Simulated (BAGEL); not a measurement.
# HF/3-21G (density fitting with qzvpp-jkfit) run of H3S+ (sulfonium)

What is the vertical singlet–triplet gap of H3S+ (sulfonium) at HF/3-21G (density fitting with qzvpp-jkfit)? 

The results are computed with BAGEL 1.2.2.

2 further runs of the same task are left out: 2 that didn't finish.

### Step 1. The structure to begin with

H3S+ has 4 atoms, charge +1, and is taken as a singlet. As SMILES, `[SH3+]`. Geometry: relaxed at GFN2-xTB.

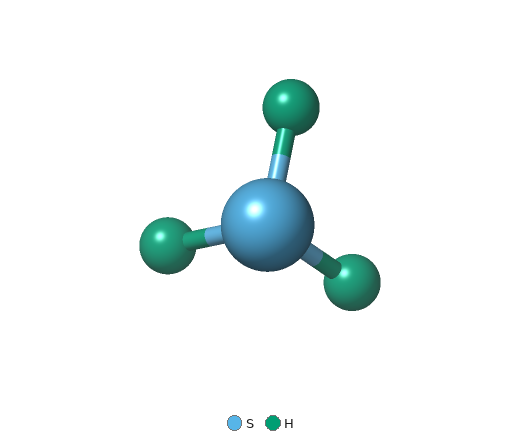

The structure, seen from a chosen angle (sulfur blue, hydrogen teal).

### Step 2. A single-point energy at HF/3-21G (density fitting with qzvpp-jkfit)

The input, calc.json:

```json
{ "bagel": [

{
  "title": "molecule",
  "basis": "3-21g",
  "df_basis": "qzvpp-jkfit",
  "angstrom": "true",
  "geometry": [
    { "atom": "S", "xyz": [       0.301620,      -0.100910,      -0.445950 ] },
    { "atom": "H", "xyz": [       0.848020,       0.280920,       0.734350 ] },
    { "atom": "H", "xyz": [      -0.494150,      -1.037930,       0.125030 ] },
    { "atom": "H", "xyz": [      -0.655500,       0.857920,      -0.413440 ] }
  ]
},

{ "title": "hf", "charge": 1 },

{ "title": "print", "file": "orbitals.molden", "orbitals": "true" }

]}
```

On the command line:

```sh
BAGEL_NUM_THREADS=1 BAGEL calc.json > calc.out
```

Standard output:

```text
* using 1 threads per process

  ===============================================================
  ===============================================================

  *** Geometry ***

  { "atom" : "S", "xyz" : [      0.569979,     -0.190692,     -0.842723 ] },
  { "atom" : "H", "xyz" : [      1.602526,      0.530862,      1.387720 ] },
  { "atom" : "H", "xyz" : [     -0.933808,     -1.961403,      0.236272 ] },
  { "atom" : "H", "xyz" : [     -1.238715,      1.621234,     -0.781288 ] },

  Number of auxiliary basis functions:      182

  Since a DF basis is specified, we compute 2- and 3-index integrals:
    o Being stored without compression. Storage requirement is 0.001 GB

  Number of basis functions:       19
  Number of electrons      :       19

    * METHOD: MOLECULE                             0.02

  *** RHF ***

  === Nuclear Repulsion ===
    19.5431508050

      * DIIS with orbital gradients will be used.

  === RHF iteration (3-21g) ===
      0       -396.91648026          0.02165374           0.00
      1       -396.94833579          0.00435873           0.00
      2       -396.94935567          0.00093643           0.00
      3       -396.94942961          0.00020707           0.00
      4       -396.94943564          0.00003723           0.00
      5       -396.94943582          0.00000250           0.00
      6       -396.94943582          0.00000035           0.00
      7       -396.94943582          0.00000004           0.00
      8       -396.94943582          0.00000001           0.00
    * SCF iteration converged.

    * Permanent dipole moment:
           (    0.550219,    -0.184090,    -0.813582) a.u.

    * METHOD: HF                                   0.03

    * METHOD: PRINT                                0.00

  ===============================================================
```

Run time: 0.2 s. Hardware: 1 thread of Arm Neoverse V2, shared host.

### Step 3. The triplet

The input, job.json:

```json
{ "bagel" : [

{
  "title" : "molecule",
  "basis" : "3-21g",
  "df_basis" : "qzvpp-jkfit",
  "angstrom" : "true",
  "geometry" : [
    { "atom" : "S", "xyz" : [       0.301620,      -0.100910,      -0.445950 ] },
    { "atom" : "H", "xyz" : [       0.848020,       0.280920,       0.734350 ] },
    { "atom" : "H", "xyz" : [      -0.494150,      -1.037930,       0.125030 ] },
    { "atom" : "H", "xyz" : [      -0.655500,       0.857920,      -0.413440 ] }
  ]
},

{ "title" : "uhf", "charge" : 1, "nopen" : 2 },

{ "title" : "print", "file" : "orbitals.molden", "orbitals" : "true" }

]}
```

On the command line:

```sh
BAGEL_NUM_THREADS=1 BAGEL job.json > job.out
```

Standard output:

```text
* using 1 threads per process

  ===============================================================
  ===============================================================

  *** Geometry ***

  { "atom" : "S", "xyz" : [      0.569979,     -0.190692,     -0.842723 ] },
  { "atom" : "H", "xyz" : [      1.602526,      0.530862,      1.387720 ] },
  { "atom" : "H", "xyz" : [     -0.933808,     -1.961403,      0.236272 ] },
  { "atom" : "H", "xyz" : [     -1.238715,      1.621234,     -0.781288 ] },

  Number of auxiliary basis functions:      182

  Since a DF basis is specified, we compute 2- and 3-index integrals:
    o Being stored without compression. Storage requirement is 0.001 GB

  Number of basis functions:       19
  Number of electrons      :       19

    * METHOD: MOLECULE                             0.02

  *** Open-shell HF ***

  === Nuclear Repulsion ===
    19.5431508050

      * DIIS with orbital gradients will be used.

  === UHF iteration (3-21g) ===
      0       -396.57825436          0.04939574           0.00
      1       -396.63137423          0.01198039           0.00
      2       -396.63427979          0.00316417           0.00
      3       -396.63487096          0.00206248           0.00
      4       -396.63527717          0.00110457           0.00
      5       -396.63541567          0.00029590           0.00
      6       -396.63542709          0.00012008           0.00
      7       -396.63542935          0.00009913           0.00
      8       -396.63543155          0.00009745           0.00
      9       -396.63543078          0.00009517           0.00
     10       -396.63542223          0.00005545           0.00
     11       -396.63542048          0.00002854           0.00
     12       -396.63542078          0.00001746           0.00
     13       -396.63542088          0.00000664           0.00
     14       -396.63542088          0.00000319           0.00
     15       -396.63542088          0.00000185           0.00
     16       -396.63542088          0.00000123           0.00
     17       -396.63542088          0.00000101           0.00
     18       -396.63542088          0.00000090           0.00
     19       -396.63542088          0.00000090           0.00
     20       -396.63542088          0.00000091           0.00
     21       -396.63542088          0.00000090           0.00
     22       -396.63542088          0.00000084           0.00
     23       -396.63542088          0.00000059           0.00
     24       -396.63542088          0.00000034           0.00
     25       -396.63542088          0.00000021           0.00
     26       -396.63542088          0.00000012           0.00
     27       -396.63542088          0.00000006           0.00
     28       -396.63542088          0.00000004           0.00
     29       -396.63542088          0.00000002           0.00
     30       -396.63542088          0.00000001           0.00
     31       -396.63542088          0.00000001           0.00
    * SCF iteration converged.

    * S^2 (UHF) is 2.0118

    * Permanent dipole moment:
           (    0.312778,    -0.352863,     0.073549) a.u.

    * METHOD: UHF                                  0.08

    * METHOD: PRINT                                0.00

  ===============================================================
```

Wall time 0.26 s (1 thread of Arm Neoverse V2, shared host).

### Step 4. What came out

Level: HF/3-21G (density fitting with qzvpp-jkfit).

```
                                        quantity          value
                           singlet: total energy  -396.94944 Eh
                            singlet: HOMO energy      -21.43 eV
                            singlet: LUMO energy       -2.88 eV
                          singlet: HOMO–LUMO gap       18.55 eV
                           triplet: total energy  -396.63542 Eh
                                   triplet: ⟨S²⟩          2.012
vertical energy of the triplet above the singlet       8.545 eV
```

At this shape the triplet lies 8.54 eV (197 kcal/mol) above the singlet.
